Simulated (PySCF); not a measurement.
## NMR shielding calculation, with input and output: P₂H₂

The run: NMR shielding calculation of P₂H₂ (phosphanylidenephosphane). Method and program: GIAO PBE0/pcSseg-1 NMR shielding, non-relativistic, gas phase (PySCF 2.14.0).

The geometry comes from this level: PBE0-D3(BJ)/ma-def2-SVP. Figures and captions count atoms from 1; the log counts them from 0 in places.

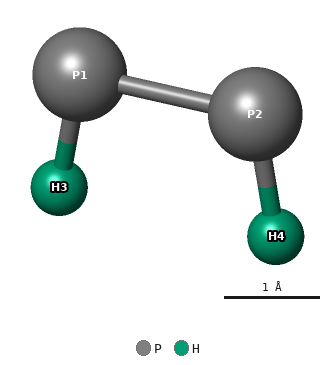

*The structure (ball-and-stick view, seen at a tilt; atoms are numbered from 1 in the order of the input).*

### Input file
```
{"job": {"kind": "nmr", "xc": "PBE0", "basis": "pcSseg-1", "pop": false}, "charge": 0, "multiplicity": 1}
P     -1.020271     0.700081     0.016022
P      1.018494     0.717787     0.005825
H     -1.246900    -0.714719    -0.027598
H      1.269072    -0.692920    -0.040083
```

The first line tells a small driver script what to run in PySCF; the rest is the geometry in Å.

Command:
```bash
OMP_NUM_THREADS=1 python <driver script> task.json out
```

### What the program printed
```
coarse grid: 4488 points
cycle   1  E = -683.5651970809  dE = -1.255e-02  |g| = 1.070e-01  |ddm| = 1.931e+00
cycle   2  E = -683.5663985488  dE = -1.201e-03  |g| = 6.197e-02  |ddm| = 2.550e-01
cycle   3  E = -683.5677109689  dE = -1.312e-03  |g| = 1.899e-02  |ddm| = 1.244e-01
cycle   4  E = -683.5678213936  dE = -1.104e-04  |g| = 1.960e-03  |ddm| = 2.929e-02
cycle   5  E = -683.5678222908  dE = -8.972e-07  |g| = 4.953e-04  |ddm| = 2.667e-03
final grid: 34600 points
cycle   6  E = -683.5804482919  dE = -7.226e-06  |g| = 1.106e-03  |ddm| = 1.286e-02
cycle   7  E = -683.5804484327  dE = -1.408e-07  |g| = 9.658e-04  |ddm| = 3.609e-03
cycle   8  E = -683.5804487138  dE = -2.811e-07  |g| = 1.074e-04  |ddm| = 1.608e-03
cycle   9  E = -683.5804487142  dE = -3.477e-10  |g| = 9.961e-05  |ddm| = 2.675e-04
cycle  10  E = -683.5804487177  dE = -3.495e-09  |g| = 3.037e-05  |ddm| = 1.629e-04
cycle  11  E = -683.5804487180  dE = -3.513e-10  |g| = 1.857e-06  |ddm| = 4.208e-05
```

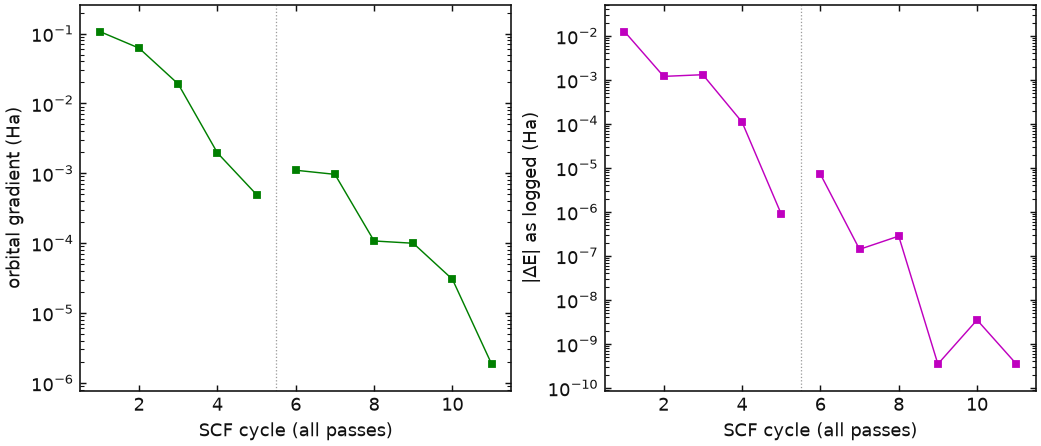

*Convergence of the self-consistent field: orbital gradient and size of the energy change against the SCF cycle. The dotted line marks the change from a coarse to the final integration grid.*

The first 5 cycles use a coarse grid, the final grid takes over at cycle 6, and the field converges after 11 cycles in all.

```
converged SCF energy = -683.5804487180

GIAO shielding tensors (ppm)
atom      isotropic    diamagn.    paramagn.     s11        s22        s33       span
  0 P     -286.410     966.106   -1252.516  -1248.493   -186.843    576.106   1824.598
  1 P     -286.349     966.103   -1252.452  -1248.352   -186.852    576.158   1824.510
  2 H       19.776      29.580      -9.804     13.699     21.865     23.766     10.067
  3 H       19.777      29.575      -9.799     13.699     21.864     23.768     10.069
```

### Results in brief

| quantity | value |
| --- | --- |
| outcome | converged |
| total energy | −683.580449 hartree |
| HOMO | −7.94 eV |
| LUMO | −3.08 eV |
| dipole moment | 1.62 D |
| isotropic shielding, P | −286.4 to −286.3 ppm |
| isotropic shielding, H | 19.8 ppm |
| hardware | 1 CPU thread, shared host |
| wall time | 0.8 s |
| peak memory | 0.36 GiB |

Hardware used: one thread of Arm Neoverse V2. The machine was shared with other jobs.
